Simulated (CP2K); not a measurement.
# Near-edge X-ray absorption of 2-vinylpyrimidine by TDDFT, part 2 of 3

Wanted: line positions and strengths at the C K edge of 2-vinylpyrimidine.

CP2K 2026.2; core excitations of 2-vinylpyrimidine by linear-response TDDFT with core-valence separation.

So far. Step 2 (Relaxing the start structure): The optimisation converged. Bond lengths (Å): C1–C2 1.341, C2–C3 1.470, C3–N4 1.355, C3–N8 1.355, N4–C5 1.336, C5–C6 1.398, C6–C7 1.394, C7–N8 1.341, C–H 1.089 to 1.094.

**4. GW2X correction, C K edge**

Level of this step: core excitations by linear-response TDDFT with core-valence separation, all-electron GAPW, PBEh(45%), GW2X correction of the core level (CP2K).

Changed: GW2X switched on. The orbitals of the earlier run with this functional and basis are copied in, so most of the SCF is skipped.

Contents of run.inp:

```
&GLOBAL
  PROJECT mol
  RUN_TYPE ENERGY
  PRINT_LEVEL LOW
  PREFERRED_DIAG_LIBRARY SCALAPACK
&END GLOBAL
&FORCE_EVAL
  &DFT
    BASIS_SET_FILE_NAME EMSL_BASIS_SETS
    POTENTIAL_FILE_NAME POTENTIAL
    AUTO_BASIS RI_XAS MEDIUM
    CHARGE 0
    &MGRID
      CUTOFF 300
      REL_CUTOFF 50
      NGRIDS 5
    &END MGRID
    &QS
      METHOD GAPW
    &END QS
    &POISSON
      PERIODIC NONE
      PSOLVER WAVELET
    &END POISSON
    &SCF
      SCF_GUESS RESTART
      EPS_SCF 1.0E-07
      MAX_SCF 60
    &END SCF
    &XC
      &XC_FUNCTIONAL
        &HYB_GGA_XC_PBEH
          _BETA 0.45
        &END HYB_GGA_XC_PBEH
      &END XC_FUNCTIONAL
      &HF
        FRACTION 0.45
        &MEMORY
          MAX_MEMORY 4800
        &END MEMORY
      &END HF
    &END XC
    &XAS_TDP
      &DONOR_STATES
        DEFINE_EXCITED BY_INDEX
        ATOM_LIST 1 2 3 5 6
        STATE_TYPES 1s 1s 1s 1s 1s
        N_SEARCH 8
        LOCALIZE
      &END DONOR_STATES
      TAMM_DANCOFF T
      N_EXCITED 30
      GRID C 150 200
      &KERNEL
        RI_REGION 3
        &XC_FUNCTIONAL
          &HYB_GGA_XC_PBEH
            _BETA 0.45
          &END HYB_GGA_XC_PBEH
        &END XC_FUNCTIONAL
        &EXACT_EXCHANGE
          FRACTION 0.45
        &END EXACT_EXCHANGE
      &END KERNEL
      &GW2X
      &END GW2X
    &END XAS_TDP
    &LOCALIZE
    &END LOCALIZE
  &END DFT
  &SUBSYS
    &CELL
      ABC 16 16 16
      PERIODIC NONE
    &END CELL
    &TOPOLOGY
      &CENTER_COORDINATES
      &END CENTER_COORDINATES
    &END TOPOLOGY
    &COORD
      C    -2.726885    0.624017    0.010900
      C    -1.847381   -0.356545   -0.240773
      C    -0.389949   -0.225282   -0.100212
      N     0.125524    0.969511    0.277554
      C     1.455079    1.036050    0.390857
      C     2.288250   -0.057388    0.139036
      C     1.658051   -1.240503   -0.243968
      N     0.326443   -1.343234   -0.368256
      H    -2.385907    1.605348    0.340063
      H    -3.797416    0.461222   -0.106716
      H    -2.176909   -1.342975   -0.569479
      H     1.867208    2.002059    0.695534
      H     3.370129    0.011485    0.237362
      H     2.233763   -2.143765   -0.461903
    &END COORD
    &KIND C
      BASIS_SET aug-cc-pVDZ
      POTENTIAL ALL
    &END KIND
    &KIND N
      BASIS_SET aug-cc-pVDZ
      POTENTIAL ALL
    &END KIND
    &KIND H
      BASIS_SET aug-cc-pVDZ
      POTENTIAL ALL
    &END KIND
  &END SUBSYS
&END FORCE_EVAL
```

Started as:

```sh
> OMP_NUM_THREADS=2 cp2k.psmp -i run.inp -o run.out
```

Numbers of over 12 decimals in the logs are rounded to 6 here.

Output:

```text
 [... SCF ...]
 Total energy:                                              -341.390479
 [...]
  # Start of calculations for donor state of type 1s for atom   3 of kind C
    The following localized MO(s) have been associated with the donor state(s)
    based on the overlap with the components of a minimal STO basis:
                                             Spin   MO index     overlap(sum)
                                                1          3          0.99215
    The next best overlap for spin 1 is 0.00000 for MO with index    1
    Mulliken population analysis retricted to the associated MO(s) yields:
                                                  Spin  MO index     charge
                                                     1         3      0.992
    - GW2X correction for donor MO with spin  1 and MO index    3:
                             iteration                convergence (eV)
                                     1                       11.519238
                                     2                        2.122071
                                     3                        0.028272
                                     4                        0.000004
      Final GW2X shift for this donor MO (eV):   5.426963
    Calculations done:
    First singlet XAS excitation energy (eV):                287.544795
    Ionization potentials for XPS (GW2X):                    293.631849
  # Start of calculations for donor state of type 1s for atom   5 of kind C
    The following localized MO(s) have been associated with the donor state(s)
    based on the overlap with the components of a minimal STO basis:
                                             Spin   MO index     overlap(sum)
                                                1          4          0.98758
    The next best overlap for spin 1 is 0.00000 for MO with index    1
    Mulliken population analysis retricted to the associated MO(s) yields:
                                                  Spin  MO index     charge
                                                     1         4      0.987
    - GW2X correction for donor MO with spin  1 and MO index    4:
                             iteration                convergence (eV)
[...]
Final GW2X shift for this donor MO (eV):   5.850703
    Calculations done:
    First singlet XAS excitation energy (eV):                287.397946
    Ionization potentials for XPS (GW2X):                    293.477762
  # Computing the RI 3-center Exchange integrals for batch    2(/   3) of 1 atoms of kind: C
  # Start of calculations for donor state of type 1s for atom   6 of kind C
    The following localized MO(s) have been associated with the donor state(s)
    based on the overlap with the components of a minimal STO basis:
                                             Spin   MO index     overlap(sum)
[...]
The next best overlap for spin 1 is 0.00000 for MO with index    1
    Mulliken population analysis retricted to the associated MO(s) yields:
                                                  Spin  MO index     charge
[...]
- GW2X correction for donor MO with spin  1 and MO index    6:
                             iteration                convergence (eV)
[...]
Final GW2X shift for this donor MO (eV):   5.673139
    Calculations done:
    First singlet XAS excitation energy (eV):                287.002527
    Ionization potentials for XPS (GW2X):                    292.226914
  # Computing the RI 3-center Exchange integrals for batch    3(/   3) of 2 atoms of kind: C
  # Start of calculations for donor state of type 1s for atom   1 of kind C
    The following localized MO(s) have been associated with the donor state(s)
    based on the overlap with the components of a minimal STO basis:
                                             Spin   MO index     overlap(sum)
[...]
The next best overlap for spin 1 is 0.00000 for MO with index    1
    Mulliken population analysis retricted to the associated MO(s) yields:
                                                  Spin  MO index     charge
[...]
- GW2X correction for donor MO with spin  1 and MO index    8:
                             iteration                convergence (eV)
[...]
Final GW2X shift for this donor MO (eV):   5.973362
    Calculations done:
    First singlet XAS excitation energy (eV):                286.233802
    Ionization potentials for XPS (GW2X):                    292.093785
  # Start of calculations for donor state of type 1s for atom   2 of kind C
    The following localized MO(s) have been associated with the donor state(s)
    based on the overlap with the components of a minimal STO basis:
                                             Spin   MO index     overlap(sum)
                                                1          7          0.98553
    The next best overlap for spin 1 is 0.00000 for MO with index    1
    Mulliken population analysis retricted to the associated MO(s) yields:
                                                  Spin  MO index     charge
                                                     1         7      0.985
    - GW2X correction for donor MO with spin  1 and MO index    7:
                             iteration                convergence (eV)
[...]
3                        0.022248
                                     4                        0.000003
      Final GW2X shift for this donor MO (eV):   5.932699
    Calculations done:
    First singlet XAS excitation energy (eV):                286.696936
    Ionization potentials for XPS (GW2X):                    292.088075
  !===========================================================================!
  !     End of TDDFPT driven X-rays absorption spectroscopy calculations      !
  !===========================================================================!
 ENERGY| Total FORCE_EVAL ( QS ) energy [hartree]           -339.601402
```

Elapsed: 56 s, on 2 threads of Arm Neoverse V2, shared host; peak memory 4 GiB; 100 s of CPU time.

The closing ENERGY line (-339.601 Ha) differs from the SCF total energy (-341.390 Ha); it is printed after the GW2X step and isn't used here.

Against PBEh(45%) in aug-cc-pVDZ, the leading lines move by +5.97 eV (C1, to 286.23), +5.94 eV (C2, to 286.70), +5.43 eV (C3, to 287.55), +5.85 eV (C5, to 287.40) and +5.67 eV (C6, to 287.00).

```csv
atom,GW2X shift (eV),core ionisation energy (eV),leading line (eV),term value (eV)
C1,5.97,292.09,286.23,5.86
C2,5.93,292.09,286.70,5.39
C3,5.43,293.63,287.55,6.08
C5,5.85,293.48,287.40,6.08
C6,5.67,292.23,287.00,5.23
```

**5. Another functional, C K edge**

Changed: functional from PBEh(45%) to PBEh(60%).

Contents of run.inp:

```
&GLOBAL
  PROJECT mol
  RUN_TYPE ENERGY
  PRINT_LEVEL LOW
  PREFERRED_DIAG_LIBRARY SCALAPACK
&END GLOBAL
&FORCE_EVAL
  &DFT
    BASIS_SET_FILE_NAME EMSL_BASIS_SETS
    POTENTIAL_FILE_NAME POTENTIAL
    AUTO_BASIS RI_XAS MEDIUM
    CHARGE 0
    &MGRID
      CUTOFF 300
      REL_CUTOFF 50
      NGRIDS 5
    &END MGRID
    &QS
      METHOD GAPW
    &END QS
    &POISSON
      PERIODIC NONE
      PSOLVER WAVELET
    &END POISSON
    &SCF
      SCF_GUESS ATOMIC
      EPS_SCF 1.0E-07
      MAX_SCF 60
    &END SCF
    &XC
      &XC_FUNCTIONAL
        &HYB_GGA_XC_PBEH
          _BETA 0.60
        &END HYB_GGA_XC_PBEH
      &END XC_FUNCTIONAL
      &HF
        FRACTION 0.6
        &MEMORY
          MAX_MEMORY 4800
        &END MEMORY
      &END HF
    &END XC
    &XAS_TDP
      &DONOR_STATES
        DEFINE_EXCITED BY_INDEX
        ATOM_LIST 1 2 3 5 6
        STATE_TYPES 1s 1s 1s 1s 1s
        N_SEARCH 8
        LOCALIZE
      &END DONOR_STATES
      TAMM_DANCOFF T
      N_EXCITED 30
      GRID C 150 200
      &KERNEL
        RI_REGION 3
        &XC_FUNCTIONAL
          &HYB_GGA_XC_PBEH
            _BETA 0.60
          &END HYB_GGA_XC_PBEH
        &END XC_FUNCTIONAL
        &EXACT_EXCHANGE
          FRACTION 0.6
        &END EXACT_EXCHANGE
      &END KERNEL
    &END XAS_TDP
    &LOCALIZE
    &END LOCALIZE
  &END DFT
  &SUBSYS
    &CELL
      ABC 16 16 16
      PERIODIC NONE
    &END CELL
    &TOPOLOGY
      &CENTER_COORDINATES
      &END CENTER_COORDINATES
    &END TOPOLOGY
    &COORD
      C    -2.726885    0.624017    0.010900
      C    -1.847381   -0.356545   -0.240773
      C    -0.389949   -0.225282   -0.100212
      N     0.125524    0.969511    0.277554
      C     1.455079    1.036050    0.390857
      C     2.288250   -0.057388    0.139036
      C     1.658051   -1.240503   -0.243968
      N     0.326443   -1.343234   -0.368256
      H    -2.385907    1.605348    0.340063
      H    -3.797416    0.461222   -0.106716
      H    -2.176909   -1.342975   -0.569479
      H     1.867208    2.002059    0.695534
      H     3.370129    0.011485    0.237362
      H     2.233763   -2.143765   -0.461903
    &END COORD
    &KIND C
      BASIS_SET aug-cc-pVDZ
      POTENTIAL ALL
    &END KIND
    &KIND N
      BASIS_SET aug-cc-pVDZ
      POTENTIAL ALL
    &END KIND
    &KIND H
      BASIS_SET aug-cc-pVDZ
      POTENTIAL ALL
    &END KIND
  &END SUBSYS
&END FORCE_EVAL
```

Output:

```text
 [... SCF ...]
 Total energy:                                              -341.411428
 [...]
  # Start of calculations for donor state of type 1s for atom   3 of kind C
    The following localized MO(s) have been associated with the donor state(s)
    based on the overlap with the components of a minimal STO basis:
                                             Spin   MO index     overlap(sum)
                                                1          3          0.99350
[...]
Mulliken population analysis retricted to the associated MO(s) yields:
                                                  Spin  MO index     charge
                                                     1         7      0.987
    Calculations done:
    First singlet XAS excitation energy (eV):                284.888735
  !===========================================================================!
  !     End of TDDFPT driven X-rays absorption spectroscopy calculations      !
  !===========================================================================!
 ENERGY| Total FORCE_EVAL ( QS ) energy [hartree]           -341.411428
```

Elapsed: 2.5 min, on 2 threads; peak memory 3.7 GiB; 4.4 min of CPU time.

Against PBEh(45%) in aug-cc-pVDZ, the leading lines move by +3.99 eV (C1, to 284.25), +4.13 eV (C2, to 284.89), +3.91 eV (C3, to 286.03), +3.86 eV (C5, to 285.41) and +4.16 eV (C6, to 285.49); the strength of C1's goes from 0.0502 to 0.0593. The next line of C1 over the strength cut lies 4.87 eV higher, against 4.11.

**6. Another basis, C K edge**

Changed: basis from aug-cc-pVDZ to 6-311G**.

Contents of run.inp:

```
&GLOBAL
  PROJECT mol
  RUN_TYPE ENERGY
  PRINT_LEVEL LOW
  PREFERRED_DIAG_LIBRARY SCALAPACK
&END GLOBAL
&FORCE_EVAL
  &DFT
    BASIS_SET_FILE_NAME EMSL_BASIS_SETS
    POTENTIAL_FILE_NAME POTENTIAL
    AUTO_BASIS RI_XAS MEDIUM
    CHARGE 0
    &MGRID
      CUTOFF 300
      REL_CUTOFF 50
      NGRIDS 5
    &END MGRID
    &QS
      METHOD GAPW
    &END QS
    &POISSON
      PERIODIC NONE
      PSOLVER WAVELET
    &END POISSON
    &SCF
      SCF_GUESS ATOMIC
      EPS_SCF 1.0E-07
      MAX_SCF 60
    &END SCF
    &XC
      &XC_FUNCTIONAL
        &HYB_GGA_XC_PBEH
          _BETA 0.45
        &END HYB_GGA_XC_PBEH
      &END XC_FUNCTIONAL
      &HF
        FRACTION 0.45
        &MEMORY
          MAX_MEMORY 4800
        &END MEMORY
      &END HF
    &END XC
    &XAS_TDP
      &DONOR_STATES
        DEFINE_EXCITED BY_INDEX
        ATOM_LIST 1 2 3 5 6
        STATE_TYPES 1s 1s 1s 1s 1s
        N_SEARCH 8
        LOCALIZE
      &END DONOR_STATES
      TAMM_DANCOFF T
      N_EXCITED 30
      GRID C 150 200
      &KERNEL
        RI_REGION 3
        &XC_FUNCTIONAL
          &HYB_GGA_XC_PBEH
            _BETA 0.45
          &END HYB_GGA_XC_PBEH
        &END XC_FUNCTIONAL
        &EXACT_EXCHANGE
          FRACTION 0.45
        &END EXACT_EXCHANGE
      &END KERNEL
    &END XAS_TDP
    &LOCALIZE
    &END LOCALIZE
  &END DFT
  &SUBSYS
    &CELL
      ABC 16 16 16
      PERIODIC NONE
    &END CELL
    &TOPOLOGY
      &CENTER_COORDINATES
      &END CENTER_COORDINATES
    &END TOPOLOGY
    &COORD
      C    -2.726885    0.624017    0.010900
      C    -1.847381   -0.356545   -0.240773
      C    -0.389949   -0.225282   -0.100212
      N     0.125524    0.969511    0.277554
      C     1.455079    1.036050    0.390857
      C     2.288250   -0.057388    0.139036
      C     1.658051   -1.240503   -0.243968
      N     0.326443   -1.343234   -0.368256
      H    -2.385907    1.605348    0.340063
      H    -3.797416    0.461222   -0.106716
      H    -2.176909   -1.342975   -0.569479
      H     1.867208    2.002059    0.695534
      H     3.370129    0.011485    0.237362
      H     2.233763   -2.143765   -0.461903
    &END COORD
    &KIND C
      BASIS_SET 6-311G**
      POTENTIAL ALL
    &END KIND
    &KIND N
      BASIS_SET 6-311G**
      POTENTIAL ALL
    &END KIND
    &KIND H
      BASIS_SET 6-311G**
      POTENTIAL ALL
    &END KIND
  &END SUBSYS
&END FORCE_EVAL
```

Output:

```text
 [... SCF ...]
 Total energy:                                              -341.419884
 [...]
  # Start of calculations for donor state of type 1s for atom   3 of kind C
    The following localized MO(s) have been associated with the donor state(s)
    based on the overlap with the components of a minimal STO basis:
                                             Spin   MO index     overlap(sum)
                                                1          3          1.00027
[...]
Mulliken population analysis retricted to the associated MO(s) yields:
                                                  Spin  MO index     charge
                                                     1         7      1.000
    Calculations done:
    First singlet XAS excitation energy (eV):                280.516234
  !===========================================================================!
  !     End of TDDFPT driven X-rays absorption spectroscopy calculations      !
  !===========================================================================!
 ENERGY| Total FORCE_EVAL ( QS ) energy [hartree]           -341.419884
```

Wall time 85 s (2 threads); peak memory 2.6 GiB.

Against PBEh(45%) in aug-cc-pVDZ, the leading lines move by -0.33 eV (C1, to 279.93), -0.24 eV (C2, to 280.52), -0.22 eV (C3, to 281.90), -0.26 eV (C5, to 281.29) and -0.27 eV (C6, to 281.06). The next line of C1 over the strength cut lies 4.89 eV higher, against 4.11.

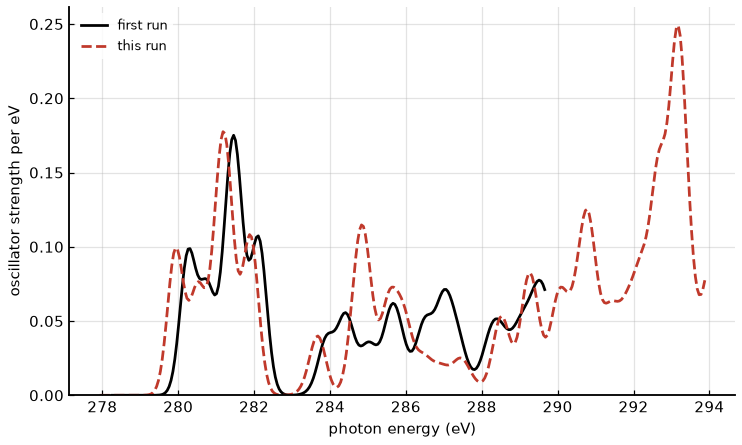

This run beside the first.

(Continued in part 3 of 3.)

[Banner, clock and machine lines of the logs are left out without a mark of their own.]

[Logs are printed without paths, hosts, clocks, repeated set-up lines and the standing remarks that a program may print on its own settings, such as how far it seeks lower states.]

[Hosts, paths, dates, database ids (printed as entryN), source tags and the programs' standing remarks are cut or masked in the printed files.]
